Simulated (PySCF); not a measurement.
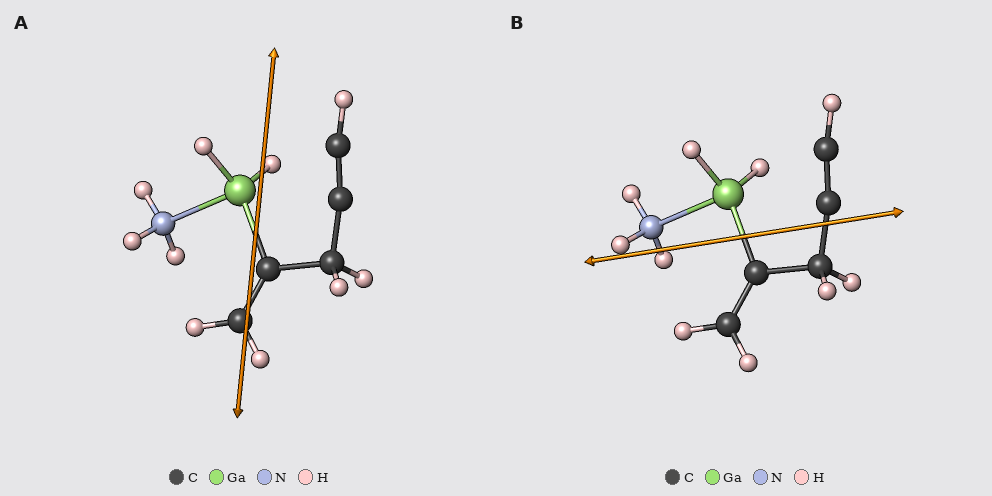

The double arrows show the directions of two transition dipoles from the ground state (lengths mean nothing). Computed geometry: GFN2-xTB optimisation. No frequency run is at hand to confirm it as a minimum. Properties computed with TDDFT ωB97X-D/def2-SVPD, vertical, gas phase, core orbitals frozen in the response (PySCF 2.14.0).

### One belongs to singlet state 5 and one to singlet state 7. Which is which?

A: state 7, 6.89 eV (180 nm), oscillator strength 0.085, of mixed character, with the largest part HOMO → LUMO+1 (weight 0.12).
B: state 5, 6.71 eV (185 nm), oscillator strength 0.039, mainly HOMO−1 → LUMO (weight 0.79).

The geometry is semi-empirical. Around Ga such bond lengths and angles can be off by a tenth of an ångström or more and by several degrees, and values that hang on the shape move with them.

The TDDFT wB97X-D/def2-SVPD run behind this (17 atoms in its input) took 79 s (wall time) on one thread of Arm Neoverse V2, with a peak memory of 1 GiB. The host was shared, so the time is rough.
